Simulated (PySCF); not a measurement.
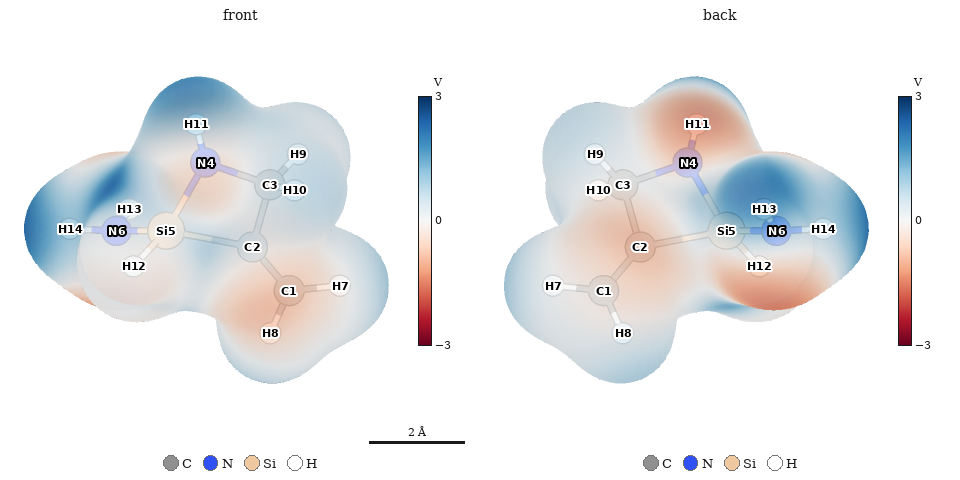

Figure. C3H8N2Si. The electrostatic potential painted on the density surface at 0.004 e/bohr³, seen from the front and from behind; red is negative and blue positive.

Geometry: GFN2-xTB.

Computed with wB97X-D/def2-SVPD, SCF density, gas phase (PySCF).

The calculation's input:

```
{"job": {"kind": "uv", "xc": "wB97X-D", "basis": "def2-SVPD", "nstates": 8, "ntriplets": 3}, "charge": 0, "multiplicity": 1}
C     -1.482998     1.499422     0.762559
C     -0.757694     0.416209     0.575738
C     -1.190601    -0.956080     0.129587
N      0.158160    -1.493837     0.005230
Si     1.036856    -0.170958     0.690848
N      2.211598     0.661743    -0.243159
H     -2.552216     1.514245     0.602910
H     -1.037370     2.426017     1.083911
H     -1.734130    -0.971795    -0.821867
H     -1.798253    -1.469859     0.884521
H      0.296583    -2.483892    -0.110964
H      1.641139    -0.342632     2.011135
H      2.019099     0.899691    -1.202053
H      3.189149     0.471253    -0.110537
```

Run with:

```sh
OMP_NUM_THREADS=1 python probes_run.py task.json out
```

Which sites attract a positive test charge, and which a negative one?

A positive charge is drawn to the negative regions and a negative charge to the positive ones. The most negative region (about −1.5 V, or −35 kcal/mol for a unit charge) lies over N6, the most positive (about +2.2 V, or +51 kcal/mol for a unit charge) over Si5, H13 and H14. N6 is a likely acceptor of a hydrogen bond.

Cost: the TDDFT wB97X-D/def2-SVPD run behind this (14 atoms in its input) took 62 s (wall time) on one thread of Arm Neoverse N1, with a peak memory of 0.77 GiB. The host was shared, so the time is rough.
